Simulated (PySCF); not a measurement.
**Geometry relaxation, with input and output: C6H12O**

The run: geometry relaxation of C6H12O, SMILES C=COCCCC. Method and program: PBE0-D3(BJ)/def2-SVP geometry optimisation from a GFN2-xTB Hessian, gas phase (PySCF 2.14.0).

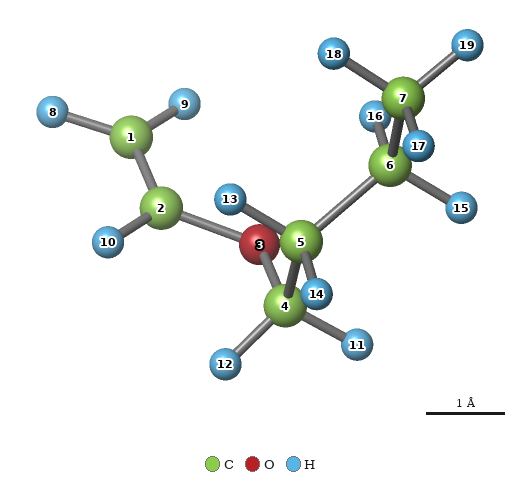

The input geometry (ball-and-stick view, seen at a tilt; atoms are numbered from 1 in the order of the input).

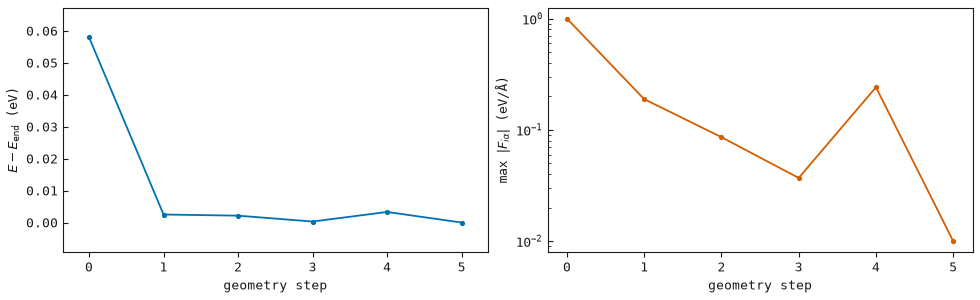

Progress of the relaxation, step by step (steps are counted from 0).

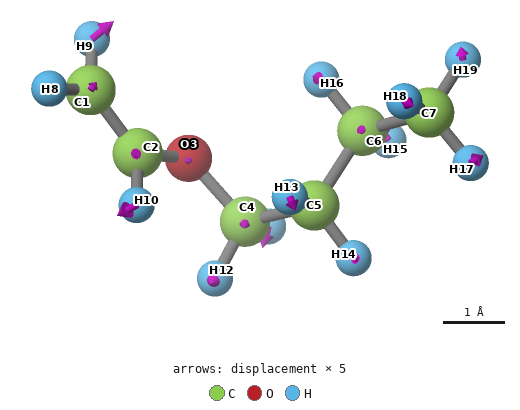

The starting structure with the displacements as pink arrows, magnified 5 times (ball-and-stick view, seen at a tilt). The two geometries are laid on each other by the best rigid fit. The energy falls by 0.058 eV in 5 geometry steps. The largest force component goes from 1 to 0.01 eV/Å. The atom that moves furthest after the best rigid fit is H9 (0.096 Å). By element the largest moves are H 0.096 Å, C 0.035 Å, O 0.022 Å. Among the contacts that change: C1–H8 1.073 → 1.090 Å, C2–H10 1.087 → 1.100 Å, C4–C5 1.531 → 1.518 Å, C5–H13 1.093 → 1.105 Å. Among the angles that change: H13–C5–H14 108.1° → 106.0°. (Atoms are counted from 1 in the order of the input.)

These pictures come from the run below.

Input:
```
{"job": {"kind": "geom", "xc": "PBE0", "basis": "def2-SVP", "d3": "d3bj", "grid": 1, "maxiter": 40}, "charge": 0, "multiplicity": 1}
C      2.890924    -1.448781    -0.359538
C      2.249141    -0.294362    -0.287341
O      1.307569     0.074352    -1.192351
C      0.540295     1.211357    -0.864248
C     -0.516009     0.921041     0.204880
C     -1.523701    -0.124636    -0.266272
C     -2.541404    -0.457101     0.817047
H      3.657496    -1.697975     0.348528
H      2.671074    -2.160090    -1.134233
H      2.466074     0.431413     0.491997
H      0.056719     1.510387    -1.798071
H      1.196506     2.027465    -0.528498
H     -0.018487     0.561774     1.109459
H     -1.029433     1.853596     0.448064
H     -2.041991     0.250423    -1.151654
H     -0.984207    -1.028643    -0.555137
H     -3.090411     0.434878     1.112344
H     -2.045880    -0.860906     1.697381
H     -3.254080    -1.194943     0.456802
```

The first line tells a small driver script what to run in PySCF; the rest is the geometry in Å.

Command:
```bash
OMP_NUM_THREADS=1 python <driver script> task.json out
```

What the program printed:
```
step      E/eV     max force
  0     -8448.28510   1.0983
  1     -8448.34062   0.2321
  2     -8448.34098   0.1188
  3     -8448.34282   0.0383
  4     -8448.33982   0.3278
  5     -8448.34314   0.0132
```

Trajectory as extended XYZ (Å, eV, eV/Å), 6 frames, from step=0 to step=5:
```
19
Properties=species:S:1:pos:R:3:forces:R:3 step=0 energy=-8448.28510
C     2.8909   -1.4488   -0.3595    0.0400  -0.1270  -0.0160
C     2.2491   -0.2944   -0.2873   -0.6090   0.3060  -0.5410
O     1.3076    0.0744   -1.1924    0.2820  -0.0590   0.3130
C     0.5403    1.2114   -0.8642   -0.1770  -0.2510   0.4820
C    -0.5160    0.9210    0.2049    0.1610  -0.4200  -1.0020
C    -1.5237   -0.1246   -0.2663   -0.0280   0.2800   0.8040
C    -2.5414   -0.4571    0.8170    0.3730   0.0710  -0.5730
H     3.6575   -1.6980    0.3485    0.4540  -0.0600   0.4730
H     2.6711   -2.1601   -1.1342   -0.1850  -0.4140  -0.5020
H     2.4661    0.4314    0.4920    0.0510   0.3350   0.2830
H     0.0567    1.5104   -1.7981   -0.0820   0.1620  -0.1840
H     1.1965    2.0275   -0.5285    0.1610   0.1860  -0.0290
H    -0.0185    0.5618    1.1095    0.1460  -0.0110   0.3540
H    -1.0294    1.8536    0.4481   -0.1380   0.3340   0.1610
H    -2.0420    0.2504   -1.1517   -0.1230   0.0700  -0.3700
H    -0.9842   -1.0286   -0.5551    0.1600  -0.2490  -0.1990
H    -3.0904    0.4349    1.1123   -0.2790   0.3350   0.1870
H    -2.0459   -0.8609    1.6974    0.1490  -0.1750   0.4090
H    -3.2541   -1.1949    0.4568   -0.3560  -0.3130  -0.0510
19
Properties=species:S:1:pos:R:3:forces:R:3 step=1 energy=-8448.34062
C     2.8610   -1.4744   -0.3622   -0.0180  -0.0710  -0.0610
C     2.2692   -0.2780   -0.3270    0.1020   0.0540   0.1620
O     1.3055    0.0919   -1.1889   -0.0140   0.0490  -0.0190
C     0.5497    1.2311   -0.8374   -0.0260   0.0610  -0.1200
C    -0.5205    0.9250    0.1933    0.0220   0.0450   0.1890
C    -1.5135   -0.1380   -0.2512    0.0130  -0.0220  -0.1890
C    -2.5496   -0.4742    0.8047   -0.0590  -0.0040   0.1250
H     3.6727   -1.6954    0.3341   -0.0540   0.0020  -0.0550
H     2.5592   -2.2362   -1.0927    0.0510   0.1440   0.1380
H     2.5677    0.4940    0.4083   -0.0600  -0.1610  -0.1560
H     0.0887    1.5853   -1.7760    0.0470  -0.0400   0.0770
H     1.2238    2.0338   -0.4772   -0.0410  -0.0460  -0.0030
H    -0.0309    0.6049    1.1349   -0.0490   0.0270  -0.0850
H    -1.0517    1.8659    0.4332    0.0460  -0.0540  -0.0220
H    -2.0176    0.2064   -1.1753    0.0410  -0.0340   0.0700
H    -0.9541   -1.0460   -0.5372   -0.0310   0.0470   0.0160
H    -3.1411    0.4139    1.0885    0.0310  -0.0460  -0.0170
H    -2.0729   -0.8573    1.7238   -0.0330   0.0210  -0.0540
H    -3.2554   -1.2436    0.4531    0.0330   0.0290   0.0050
19
Properties=species:S:1:pos:R:3:forces:R:3 step=2 energy=-8448.34098
C     2.8823   -1.4661   -0.3728    0.0480   0.0000   0.0410
C     2.2436   -0.2984   -0.3028   -0.0310   0.0140  -0.0220
O     1.3191    0.0930   -1.1985   -0.0310  -0.0240  -0.0110
C     0.5492    1.2254   -0.8549    0.0310   0.0090  -0.0160
C    -0.5163    0.9251    0.1829   -0.0130   0.0100   0.0550
C    -1.5177   -0.1347   -0.2529    0.0130  -0.0080  -0.0500
C    -2.5433   -0.4634    0.8184   -0.0270  -0.0120   0.0240
H     3.6534   -1.7085    0.3584   -0.0060   0.0090   0.0020
H     2.6601   -2.1793   -1.1649   -0.0280  -0.0860  -0.0770
H     2.4627    0.4258    0.4910    0.0330   0.0810   0.0770
H     0.0859    1.5617   -1.7951   -0.0010   0.0040  -0.0010
H     1.2142    2.0380   -0.5046   -0.0090  -0.0040   0.0060
H    -0.0269    0.6066    1.1221   -0.0100   0.0120  -0.0230
H    -1.0398    1.8693    0.4202    0.0140  -0.0230  -0.0070
H    -2.0295    0.2088   -1.1703    0.0080  -0.0070   0.0160
H    -0.9661   -1.0452   -0.5415   -0.0080   0.0130   0.0060
H    -3.1225    0.4286    1.1094    0.0050  -0.0090  -0.0050
H    -2.0586   -0.8512    1.7295   -0.0050   0.0070  -0.0130
H    -3.2594   -1.2263    0.4754    0.0160   0.0150   0.0000
19
Properties=species:S:1:pos:R:3:forces:R:3 step=3 energy=-8448.34282
C     2.8759   -1.4680   -0.3683    0.0040   0.0110   0.0090
C     2.2583   -0.2872   -0.3120   -0.0170  -0.0140  -0.0160
O     1.3134    0.0912   -1.1925    0.0000   0.0010  -0.0070
C     0.5484    1.2259   -0.8476   -0.0030  -0.0140   0.0250
C    -0.5174    0.9225    0.1906    0.0020  -0.0030  -0.0370
C    -1.5168   -0.1362   -0.2535   -0.0060   0.0050   0.0280
C    -2.5491   -0.4661    0.8123    0.0120   0.0010  -0.0160
H     3.6660   -1.7009    0.3447    0.0120   0.0000   0.0110
H     2.6155   -2.2028   -1.1316   -0.0140  -0.0280  -0.0210
H     2.5137    0.4592    0.4528    0.0140   0.0280   0.0220
H     0.0847    1.5662   -1.7859   -0.0050   0.0080  -0.0100
H     1.2145    2.0353   -0.4936    0.0080   0.0060   0.0020
H    -0.0274    0.5999    1.1264    0.0080  -0.0030   0.0170
H    -1.0410    1.8646    0.4305   -0.0060   0.0080   0.0040
H    -2.0234    0.2091   -1.1719   -0.0030   0.0030  -0.0110
H    -0.9642   -1.0458   -0.5395    0.0040  -0.0060  -0.0040
H    -3.1315    0.4246    1.0984   -0.0050   0.0050   0.0010
H    -2.0691   -0.8521    1.7258    0.0010  -0.0020   0.0050
H    -3.2602   -1.2301    0.4639   -0.0060  -0.0050  -0.0010
19
Properties=species:S:1:pos:R:3:forces:R:3 step=4 energy=-8448.33982
C     2.8411   -1.4778   -0.3516   -0.1190   0.0260  -0.0950
C     2.2785   -0.2641   -0.3344    0.0940  -0.0510   0.0680
O     1.3081    0.1037   -1.1932    0.0520   0.0240   0.0400
C     0.5482    1.2376   -0.8354   -0.0200  -0.0010   0.0050
C    -0.5163    0.9214    0.2003    0.0060  -0.0040  -0.0340
C    -1.5075   -0.1407   -0.2545   -0.0080   0.0070   0.0300
C    -2.5481   -0.4801    0.8004    0.0120   0.0100  -0.0150
H     3.6625   -1.6970    0.3324   -0.0250  -0.0210  -0.0350
H     2.5041   -2.2548   -1.0552    0.0900   0.2420   0.2020
H     2.6083    0.5245    0.3723   -0.0810  -0.2230  -0.1810
H     0.0838    1.5920   -1.7691    0.0030  -0.0030   0.0080
H     1.2175    2.0402   -0.4709    0.0030  -0.0030  -0.0060
H    -0.0234    0.5951    1.1334    0.0030  -0.0080   0.0140
H    -1.0465    1.8580    0.4465   -0.0070   0.0130   0.0050
H    -2.0078    0.2045   -1.1764   -0.0020   0.0040  -0.0090
H    -0.9476   -1.0464   -0.5386    0.0030  -0.0050  -0.0040
H    -3.1428    0.4050    1.0796    0.0010  -0.0010   0.0000
H    -2.0742   -0.8607    1.7193    0.0000  -0.0040   0.0060
H    -3.2475   -1.2512    0.4442   -0.0050  -0.0030   0.0020
19
Properties=species:S:1:pos:R:3:forces:R:3 step=5 energy=-8448.34314
C     2.8662   -1.4717   -0.3689   -0.0020   0.0000   0.0010
C     2.2596   -0.2848   -0.3173   -0.0020   0.0030  -0.0020
O     1.3113    0.0959   -1.1933    0.0020   0.0010   0.0000
C     0.5491    1.2309   -0.8431   -0.0050   0.0030  -0.0050
C    -0.5181    0.9251    0.1925    0.0060  -0.0060   0.0020
C    -1.5112   -0.1397   -0.2515   -0.0050   0.0060  -0.0030
C    -2.5482   -0.4690    0.8096    0.0000   0.0000   0.0060
H     3.6617   -1.7046    0.3384    0.0050   0.0000   0.0050
H     2.5914   -2.2118   -1.1228   -0.0070  -0.0100  -0.0050
H     2.5296    0.4669    0.4387    0.0050   0.0070   0.0040
H     0.0868    1.5777   -1.7804    0.0040  -0.0020   0.0060
H     1.2175    2.0369   -0.4847   -0.0010  -0.0020  -0.0010
H    -0.0288    0.6075    1.1312   -0.0050   0.0000  -0.0050
H    -1.0470    1.8655    0.4288    0.0000   0.0010   0.0000
H    -2.0141    0.1991   -1.1751    0.0050  -0.0030   0.0070
H    -0.9533   -1.0486   -0.5305   -0.0010   0.0030   0.0000
H    -3.1390    0.4200    1.0858    0.0050  -0.0080  -0.0030
H    -2.0715   -0.8453    1.7296   -0.0070   0.0030  -0.0100
H    -3.2519   -1.2405    0.4621    0.0020   0.0040   0.0020
```

Results in brief:

```tsv
quantity	value
outcome	converged
total energy	−310.470887 hartree
hardware	1 CPU thread, shared host
wall time	61 s
peak memory	0.63 GiB
```

Hardware: one thread of Arm Neoverse V1. The machine was shared with other jobs.
